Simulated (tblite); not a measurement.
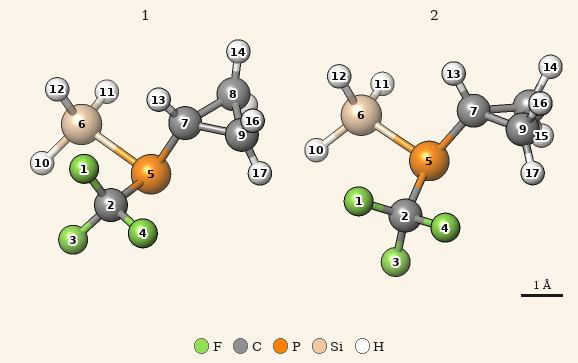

Two geometries of C₄H₈F₃PSi, drawn at one scale. One is the start of a relaxation, the other its converged end. Style: ball-and-stick. Shown from a free direction.

All numbers below come from GFN2-xTB geometry optimisation, gas phase (tblite). 

Which geometry has the lower energy?

Answer. Structure 1 is the relaxed one. F3 moves most after the best rigid fit: 1.06 Å. Largest moves by element: F 1.06 Å, H 0.78 Å, P 0.44 Å, C 0.36 Å, Si 0.33 Å. Near-neighbour distances that change, for instance: P5–Si6 2.199 → 2.256 Å, C2–F4 1.397 → 1.340 Å, C2–F3 1.390 → 1.343 Å, C8–H15 1.109 → 1.081 Å. Among the angles between lasting bonds that change: C2–P5–Si6 112.3° → 95.5°, C2–P5–C7 111.8° → 95.5°, Si6–P5–C7 107.1° → 100.4°. Among other motions, torsion angles change about C2–P5 by about 30°. The energy falls by 83.7 kJ/mol in 129 geometry steps. Cost: 1.1 s on 1 thread of Arm Neoverse V1, on a shared host.
